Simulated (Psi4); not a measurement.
**HSE06/def2-SVP run of AlGeH4Cl (SMILES [Cl][AlH][GeH3])**

Aim: the vertical singlet–triplet gap of AlGeH4Cl at HSE06/def2-SVP, from 2 runs. The job is set up through a Python script.

The calculation is run with Psi4 1.11.

## Step 1: The molecule

The species is AlGeH4Cl (7 atoms), meant as a singlet with charge 0. SMILES: `[Cl][AlH][GeH3]`. Geometry: relaxed at PBE0-D4/def2-TZVP.

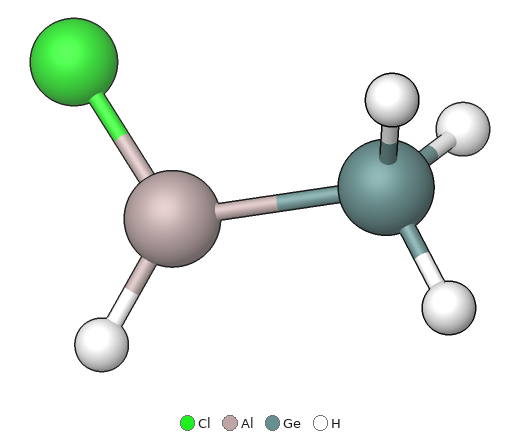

Viewed from a chosen angle; chlorine green, aluminium light grey, germanium teal, hydrogen white.

## Step 2: Energy and forces at HSE06/def2-SVP

calc.py reads:

```python
import psi4

psi4.set_memory('2200 MB')
psi4.set_num_threads(1)
psi4.core.set_output_file('psi4.out', False)

molecule = psi4.geometry("""
0 1
Cl
Al 1 2.10235
Ge 2 2.467448 1 116.81684
H 2 1.57978 1 116.47063 3 -179.98333
H 3 1.539805 2 110.96145 4 120.14958
H 3 1.539731 5 107.15321 2 -121.30659
H 3 1.539797 6 107.61051 5 115.45923
units angstrom
symmetry c1
no_reorient
no_com
""")

psi4.set_options({
    'basis': 'def2-SVP',
    'puream': True,
    'e_convergence': 1e-09,
    'd_convergence': 1e-08,
    'scf_type': 'pk',
    'dft_radial_points': 99,
    'dft_spherical_points': 590,
})

result, w = psi4.gradient('hse06', return_wfn=True)
print('gradient / Eh bohr^-1')
print(result.np.round(6))
print(f'energy = {w.energy():.10f} Eh')
for k, v in sorted(psi4.core.scalar_variables().items()):
    print(f'{k:45s} {v:18.10f}')
```

The run is started by

```sh
$ python calc.py
```

psi4.out:

```text
[...]
  Running in c1 symmetry.
[...]
  Nuclear repulsion =  276.638634819285130
[...]
  Multiplicity = 1
[...]
  Nalpha       = 33
  Nbeta        = 33
[...]
    Number of basis functions: 88
[...]
   @RKS iter   1: -2779.53853663831569   -1.88334e+00   2.77193e-02 ADIIS/DIIS
[...]
   @RKS iter  12: -2781.10775308143502   -2.27374e-12   2.92208e-09 DIIS
[...]
    Orbital Energies [Eh]
    ---------------------
    Doubly Occupied:
       1A   -399.047800     2A   -101.657812     3A    -56.176397
       4A    -49.883323     5A    -44.370168     6A    -44.370088
       7A    -44.370049     8A     -9.503435     9A     -7.238835
      10A     -7.235561    11A     -7.234498    12A     -6.266069
      13A     -4.420108    14A     -4.419997    15A     -4.419881
      16A     -4.203160    17A     -2.739831    18A     -2.734631
      19A     -2.731472    20A     -1.214892    21A     -1.214815
      22A     -1.213094    23A     -1.212160    24A     -1.212130
      25A     -0.814222    26A     -0.555963    27A     -0.425810
      28A     -0.353308    29A     -0.342763    30A     -0.335681
      31A     -0.329961    32A     -0.329761    33A     -0.270526
[...]
  @RKS Final Energy: -2781.10775308143502
   => Energetics <=
    Nuclear Repulsion Energy =            276.6386348192851301
    One-Electron Energy =               -4421.2853306811230141
    Two-Electron Energy =                1460.3745730912703493
    DFT Exchange-Correlation Energy =     -96.8356303108676713
    Empirical Dispersion Energy =           0.0000000000000000
    VV10 Nonlocal Energy =                  0.0000000000000000
    Total Energy =                      -2781.1077530814345664
[...]
 Multipole Moments:
 ------------------------------------------------------------------------------------
     Multipole            Electronic (a.u.)      Nuclear  (a.u.)        Total (a.u.)
 ------------------------------------------------------------------------------------
 L = 1.  Multiply by 2.5417464519 to convert [e a0] to [Debye]
 Dipole X            :          0.0015680           -0.0013303            0.0002377
 Dipole Y            :         -5.2792953            5.3002252            0.0209300
 Dipole Z            :          3.7366873           -3.3100416            0.4266457
 Magnitude           :                                                    0.4271589
[...]
  -Total Gradient:
     Atom            X                  Y                   Z
    ------   -----------------  -----------------  -----------------
       1        0.000000241960    -0.000441520046     0.003953501360
       2        0.000000075707     0.001319646531    -0.003206147698
       3        0.000007124949    -0.001129516299    -0.000039660246
       4       -0.000000369288    -0.000973527603    -0.000335111706
       5        0.000792875043     0.000608041948     0.000266110326
       6       -0.000794473944     0.000616121006     0.000275011527
       7       -0.000004721447     0.000011252753    -0.000913466877
[...]
```

The script printed:

```text
gradient / Eh bohr^-1
[[ 0.000e+00 -4.420e-04  3.954e-03]
 [ 0.000e+00  1.320e-03 -3.206e-03]
 [ 7.000e-06 -1.130e-03 -4.000e-05]
 [-0.000e+00 -9.740e-04 -3.350e-04]
 [ 7.930e-04  6.080e-04  2.660e-04]
 [-7.940e-04  6.160e-04  2.750e-04]
 [-5.000e-06  1.100e-05 -9.130e-04]]
energy = -2781.1077530814 Eh
CURRENT ENERGY                                  -2781.1077530814
CURRENT REFERENCE ENERGY                        -2781.1077530814
DD SOLVATION ENERGY                                 0.0000000000
DFT FUNCTIONAL TOTAL ENERGY                     -2781.1077530814
DFT TOTAL ENERGY                                -2781.1077530814
DFT VV10 ENERGY                                     0.0000000000
DFT XC ENERGY                                     -96.8356303109
GRID ELECTRONS ALPHA                               32.9999993692
GRID ELECTRONS BETA                                32.9999993692
GRID ELECTRONS TOTAL                               65.9999987385
NUCLEAR REPULSION ENERGY                          276.6386348193
ONE-ELECTRON ENERGY                             -4421.2853306811
PCM POLARIZATION ENERGY                             0.0000000000
PE ENERGY                                           0.0000000000
SCF ITERATION ENERGY                            -2781.1077530814
SCF ITERATIONS                                     12.0000000000
SCF TOTAL ENERGY                                -2781.1077530814
TWO-ELECTRON ENERGY                              1460.3745730913
XC GRID RADIAL POINTS                              99.0000000000
XC GRID SPHERICAL POINTS                          590.0000000000
XC GRID TOTAL POINTS                           387704.0000000000
```

Run time: 64 s. Hardware: 1 thread of Intel Xeon Platinum 8259CL at 2.50GHz (Skylake/Cascade Lake), shared host; peak memory 1.1 GiB.

## Step 3: The triplet

alclgeh4.xyz reads:

```xyz
7
AlClGeH4
Cl    -2.499300    -1.527200    -0.126900
Al    -0.425400    -1.314700     0.144500
Ge     0.501100     0.959800    -0.093300
H      0.379500    -2.632000     0.480000
H      0.225700     1.522500    -1.499900
H     -0.144000     1.926400     0.916800
H      2.023700     0.997300     0.133100
```

calc.py reads:

```python
import psi4

psi4.set_memory(2200000000)
psi4.set_num_threads(1)
psi4.core.set_output_file('psi4.out', False)

with open('alclgeh4.xyz') as f:
    atoms = ''.join(f.readlines()[2:])
mol = psi4.geometry('0 3\n' + atoms + 'symmetry c1')

psi4.set_options({
    'reference': 'uks',
    'puream': True,
    'e_convergence': 1e-09,
    'd_convergence': 1e-08,
    'scf_type': 'pk',
    'dft_radial_points': 99,
    'dft_spherical_points': 590,
    'maxiter': 100,
})

e_tot, wfn = psi4.gradient('hse06/def2-SVP', molecule=mol, return_wfn=True)
psi4.oeprop(wfn, 'QUADRUPOLE', 'DIPOLE', 'WIBERG_LOWDIN_INDICES')
print('gradient / Eh bohr^-1')
print(e_tot.np.round(6))
print(f'energy = {wfn.energy():.10f} Eh')
for k, v in sorted(psi4.core.scalar_variables().items()):
    print(f'{k:45s} {v:18.10f}')
```

The run is started by

```sh
$ python calc.py
```

psi4.out:

```text
[...]
  Running in c1 symmetry.
[...]
  Nuclear repulsion =  276.638620203239952
[...]
  Multiplicity = 3
[...]
  Nalpha       = 34
  Nbeta        = 32
[...]
    Number of basis functions: 88
[...]
   @UKS iter   1: -2779.21570838087837   -1.56052e+00   2.80292e-02 ADIIS/DIIS
[...]
   @UKS iter  17: -2780.96069054717509   -1.81899e-12   3.41694e-09 DIIS
[...]
   @S^2 Observed:                2.003133068E+00
[...]
  @UKS Final Energy: -2780.96069054717509
   => Energetics <=
    Nuclear Repulsion Energy =            276.6386202032399524
    One-Electron Energy =               -4419.6381103694620833
    Two-Electron Energy =                1458.8307735125129057
    DFT Exchange-Correlation Energy =     -96.7919738934657232
    Empirical Dispersion Energy =           0.0000000000000000
    VV10 Nonlocal Energy =                  0.0000000000000000
    Total Energy =                      -2780.9606905471750906
[...]
  -Total Gradient:
     Atom            X                  Y                   Z
    ------   -----------------  -----------------  -----------------
       1        0.010000491558    -0.004040827399     0.002152294967
       2        0.001810900931     0.015265833859    -0.002315167022
       3       -0.011456968797    -0.021547837783     0.001870088104
       4       -0.009034689913    -0.001041320115    -0.001157991636
       5        0.003711874306     0.001968082088     0.004569605524
       6        0.004992365699     0.000669239424    -0.003666356511
       7       -0.000027457124     0.008700578494    -0.001448457503
[...]
 Multipole Moments:
 ------------------------------------------------------------------------------------
     Multipole            Electronic (a.u.)      Nuclear  (a.u.)        Total (a.u.)
 ------------------------------------------------------------------------------------
 L = 1.  Multiply by 2.5417464519 to convert [e a0] to [Debye]
 Dipole X            :          3.6162277           -2.8520298            0.7641980
 Dipole Y            :          6.3629083           -5.5384974            0.8244109
 Dipole Z            :         -0.5130815            0.4896396           -0.0234418
 Magnitude           :                                                    1.1243671
 L = 2.  Multiply by 1.3450342976 to convert [e a0^2] to [Debye ang]
 Quadrupole XX       :       -420.0994013          384.7460506          -35.3533507
 Quadrupole XY       :       -300.1123658          299.9595252           -0.1528406
[...]
```

The script printed:

```text
gradient / Eh bohr^-1
[[ 1.0000e-02 -4.0410e-03  2.1520e-03]
 [ 1.8110e-03  1.5266e-02 -2.3150e-03]
 [-1.1457e-02 -2.1548e-02  1.8700e-03]
 [-9.0350e-03 -1.0410e-03 -1.1580e-03]
 [ 3.7120e-03  1.9680e-03  4.5700e-03]
 [ 4.9920e-03  6.6900e-04 -3.6660e-03]
 [-2.7000e-05  8.7010e-03 -1.4480e-03]]
energy = -2780.9606905472 Eh
CURRENT ENERGY                                  -2780.9606905472
CURRENT REFERENCE ENERGY                        -2780.9606905472
DD SOLVATION ENERGY                                 0.0000000000
DFT FUNCTIONAL TOTAL ENERGY                     -2780.9606905472
DFT TOTAL ENERGY                                -2780.9606905472
DFT VV10 ENERGY                                     0.0000000000
DFT XC ENERGY                                     -96.7919738935
GRID ELECTRONS ALPHA                               33.9999994991
GRID ELECTRONS BETA                                31.9999993441
GRID ELECTRONS TOTAL                               65.9999988432
NUCLEAR REPULSION ENERGY                          276.6386202032
ONE-ELECTRON ENERGY                             -4419.6381103695
PCM POLARIZATION ENERGY                             0.0000000000
PE ENERGY                                           0.0000000000
SCF ITERATION ENERGY                            -2780.9606905472
SCF ITERATIONS                                     17.0000000000
SCF TOTAL ENERGY                                -2780.9606905472
TWO-ELECTRON ENERGY                              1458.8307735125
XC GRID RADIAL POINTS                              99.0000000000
XC GRID SPHERICAL POINTS                          590.0000000000
XC GRID TOTAL POINTS                           387703.0000000000
```

It took 92 s on 1 thread of Intel Xeon Platinum 8259CL at 2.50GHz (Skylake/Cascade Lake), shared host; peak memory 1.1 GiB.

## Step 4: What came out

At HSE06/def2-SVP:

| quantity | value |
| --- | --- |
| singlet: total energy | -2781.10775 Eh |
| singlet: dipole moment | 1.09 D |
| singlet: HOMO energy | -7.36 eV |
| singlet: LUMO energy | -2.29 eV |
| singlet: HOMO–LUMO gap | 5.07 eV |
| singlet: largest force on an atom | 0.205 eV/Å |
| triplet: total energy | -2780.96069 Eh |
| triplet: dipole moment | 2.86 D |
| triplet: HOMO energy (highest over α and β) | -3.57 eV |
| triplet: ⟨S²⟩ | 2.003 |
| triplet: largest force on an atom | 1.259 eV/Å |
| vertical energy of the triplet above the singlet | 4.002 eV |

In words: At this shape the triplet lies 4.00 eV (386 kJ/mol) above the singlet.
